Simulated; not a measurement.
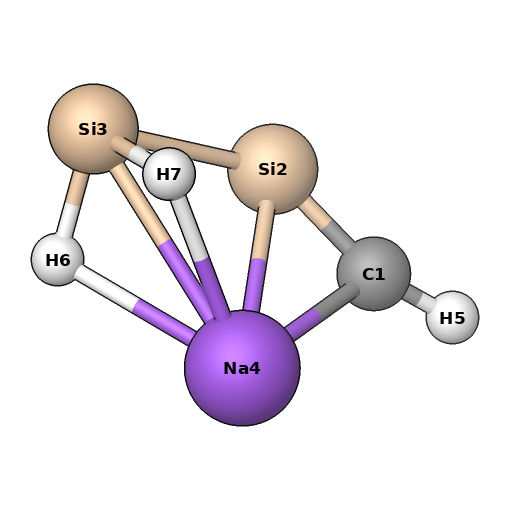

Atoms carry their numbers in the input. The computed structure is the end point of a PBE0-D4/def2-TZVP optimisation. No frequency run is at hand to confirm it as a minimum.

Q: Which bond is the longest?

A: Si3–Na4, 3.153 Å.

Q: What is the dihedral angle Si2–Si3–Na4–C1?

A: 0° in size, that is syn (eclipsed).

The PBE0-D4/def2-TZVP run behind this (7 atoms in its input) took 37 s (wall time) on 2 threads of Arm Neoverse V2. The host was shared with other jobs. The program was a development build.
